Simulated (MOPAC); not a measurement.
**AM1 run of SnHBrOF2 (SMILES [OH][Sn]([F])([F])[Br])**

What is the vertical ionisation energy of SnHBrOF2 at AM1? 

The results are computed with MOPAC 23.2.5.

6 further runs of the same task are left out: 6 set aside as unsound or not needed.

**1. The structure to begin with**

The species is SnHBrOF2 (6 atoms), meant as a singlet with charge 0. SMILES: `[OH][Sn]([F])([F])[Br]`. The shape was relaxed beforehand at AM1. This is one conformer, not always the lowest.

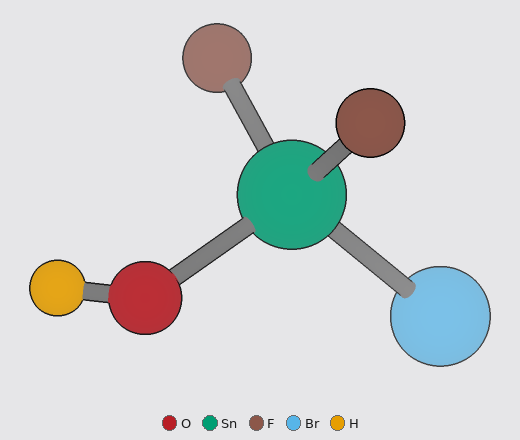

Viewed from a chosen angle; oxygen red, tin teal, fluorine brown, bromine blue, hydrogen amber.

**2. The harmonic vibrations at AM1**

Contents of brf2hosn.mop:

```
AM1 SINGLET FORCE THERMO(200,600,200) THREADS=1 AUX(PRECISION=6)
BrF2HOSn, AM1

O     -0.362836 +1     0.073286 +1     1.551390 +1
Sn    -0.053366 +1     0.000376 +1    -0.409049 +1
F     -1.643418 +1     0.455507 +1    -1.276138 +1
F      0.181589 +1    -1.815821 +1    -0.762749 +1
Br     1.804158 +1     1.404709 +1    -1.116471 +1
H     -0.376163 +1    -0.592909 +1     2.206809 +1
```

The run is started by

```bash
$ mopac brf2hosn.mop
```

brf2hosn.out:

```text
MOPAC v23.2.5
AM1 CALCULATION RESULTS
[...]
           Empirical Formula: H O Sn F2 Br  =     6 atoms
      MOLECULAR POINT GROUP   :   C1
[...]
 DIPOLE           X         Y         Z       TOTAL
 POINT-CHG.     0.231    -1.006     0.687     1.240
 HYBRID        -0.803     0.624    -1.496     1.809
 SUM           -0.572    -0.382    -0.809     1.062
          GRADIENT NORM =   0.00626
[...]
          ZERO POINT ENERGY      10.331 KCAL/MOL
[...]
 FREQUENCY            92.94         O 1 -- Sn2         +75.9% (283.2%)      2.5%
[...]
 FREQUENCY           105.64         O 1 -- Sn2         +49.1% (135.6%)     16.2%
[...]
 FREQUENCY           659.86         O 1 -- Sn2         +52.6% ( 99.8%)     92.4%
[...]
 FREQUENCY           702.05         Sn2 -- F 4         +43.3% ( 71.3%)     89.8%
[...]
 FREQUENCY           722.69         Sn2 -- F 3         +47.4% ( 72.6%)     94.2%
[...]
 FREQUENCY          3715.64         O 1 -- H 6         +99.6% (100.0%)     99.9%
[...]
   TEMP. (K)   PARTITION FUNCTION   H.O.F.    ENTHALPY  HEAT CAPACITY ENTROPY
                                   KCAL/MOL   CAL/MOLE    CAL/K/MOL  CAL/K/MOL
 298.00  VIB.     0.2171D+03                  3285.4624    17.2660    21.7168
         ROT.     0.4974D+06                   888.2803     2.9808    29.0473
         INT.     0.1080D+09                  4173.7427    20.2468    50.7641
         TRA.     0.3904D+28                  1480.4672     4.9680    42.4897
         TOT.                     -199.700    5654.2098    25.2148    93.2538
 200.00  VIB.     0.3048D+02                  1710.2723    14.6639    15.3416
         ROT.     0.2735D+06                   596.1613     2.9808    27.8586
[...]
           FORCE CONSTANT IN CARTESIAN COORDINATES (Millidynes/A)
    ATOM   CHEMICAL       X               Y               Z
   NUMBER   SYMBOL  FORCE CONSTANT  FORCE CONSTANT  FORCE CONSTANT
      1       O        6.448713        0.793692        3.703910
      2      Sn        4.901926        5.813258        5.185247
      3       F        0.612542        4.354823        0.162493
      4       F        0.410109        0.737095        3.996777
      5      Br        0.240171        0.395528        0.716268
      6       H        3.699391        0.643328        3.529658
[...]
 * JOB ENDED NORMALLY *
[...]
```

It took 0.1 s on 1 thread of Intel Xeon Platinum 8375C at 2.90GHz (Ice Lake), shared host.

**3. The doublet cation: a single-point energy at AM1**

Contents of input.mop:

```
DISP CHARGE=1 UHF 1SCF AM1 AUX(PRECISION=9) THREADS=1
BrF2HOSn

O -0.362836 1 0.073286 1 1.551390 1
Sn -0.053366 1 0.000376 1 -0.409049 1
F -1.643418 1 0.455507 1 -1.276138 1
F 0.181589 1 -1.815821 1 -0.762749 1
Br 1.804158 1 1.404709 1 -1.116471 1
H -0.376163 1 -0.592909 1 2.206809 1
```

The run is started by

```bash
$ mopac input.mop
```

input.out, cut to the lines that bear on the results:

```text
MOPAC v23.2.5
AM1 CALCULATION RESULTS
[...]
           Empirical Formula: H O Sn F2 Br  =     6 atoms
      MOLECULAR POINT GROUP   :   C1
[...]
     SCF FIELD WAS ACHIEVED
[...]
                              SUM =         42.86979 KCAL/MOL = FINAL HEAT OF FORMATION
          TOTAL ENERGY            =      -1716.37537 EV
          ELECTRONIC ENERGY       =      -3664.70107 EV
          CORE-CORE REPULSION     =       1948.32570 EV
          COSMO AREA              =        130.21 SQUARE ANGSTROMS
          COSMO VOLUME            =        119.92 CUBIC ANGSTROMS
          IONIZATION POTENTIAL    =         15.856253 EV
          ALPHA SOMO LUMO (EV)    =        -15.927 -7.548
          BETA  SOMO LUMO (EV)    =        -15.856 -9.897
          NO. OF ALPHA ELECTRONS  =         16
          NO. OF BETA  ELECTRONS  =         15
          MOLECULAR WEIGHT        =        253.5981         POINT GROUP:  C1
[...]
                             CARTESIAN COORDINATES
   1    O       -0.362836000     0.073286000     1.551390000
   2   Sn       -0.053366000     0.000376000    -0.409049000
   3    F       -1.643418000     0.455507000    -1.276138000
   4    F        0.181589000    -1.815821000    -0.762749000
   5   Br        1.804158000     1.404709000    -1.116471000
   6    H       -0.376163000    -0.592909000     2.206809000
           Empirical Formula: H O Sn F2 Br  =     6 atoms
      MOLECULAR POINT GROUP   :   C1
[...]
              NET ATOMIC CHARGES AND DIPOLE CONTRIBUTIONS
  ATOM NO.   TYPE          CHARGE      No. of ELECS.   s-Pop       p-Pop
    1          O          -0.866839        6.8668     1.82446     5.04238
    2         Sn           2.619840        1.3802     0.69481     0.68535
    3          F          -0.622894        7.6229     1.87750     5.74540
    4          F          -0.641170        7.6412     1.87845     5.76272
    5         Br           0.244564        6.7554     1.95653     4.79891
    6          H           0.266499        0.7335     0.73350
 DIPOLE           X         Y         Z       TOTAL
 POINT-CHG.     4.867     3.172    -1.096     5.912
 HYBRID        -0.722    -0.887     0.443     1.226
 SUM            4.145     2.285    -0.653     4.778
[...]
                    (S**2)  =    0.751806
[...]
 * JOB ENDED NORMALLY *
[...]
```

Wall time 0.12 s (1 thread of Intel Xeon Platinum 8375C at 2.90GHz (Ice Lake), shared host).

**4. What came out**

Level: AM1.

| quantity | value |
| --- | --- |
| run 2, AM1: heat of formation | -199.7 kcal/mol |
| run 2, AM1: lowest harmonic wavenumber | 93 cm⁻¹ |
| run 2, AM1: highest harmonic wavenumber | 3716 cm⁻¹ |
| run 2, AM1: zero-point energy | 43.2 kJ/mol |
| doublet cation: total energy | -63.07563 Eh |
| doublet cation: HOMO energy (over α and β) | -15.86 eV |
| doublet cation: LUMO energy (over α and β) | -9.90 eV |
| doublet cation: heat of formation | 42.9 kcal/mol |
| doublet cation: ⟨S²⟩ | 0.752 |
| vertical ionisation energy (to the doublet cation) | 10.519 eV |

**Reading.** The vertical ionisation energy comes to 10.52 eV (1015 kJ/mol). All 12 modes (run 2, AM1) are real, so the shape is a minimum at this level.
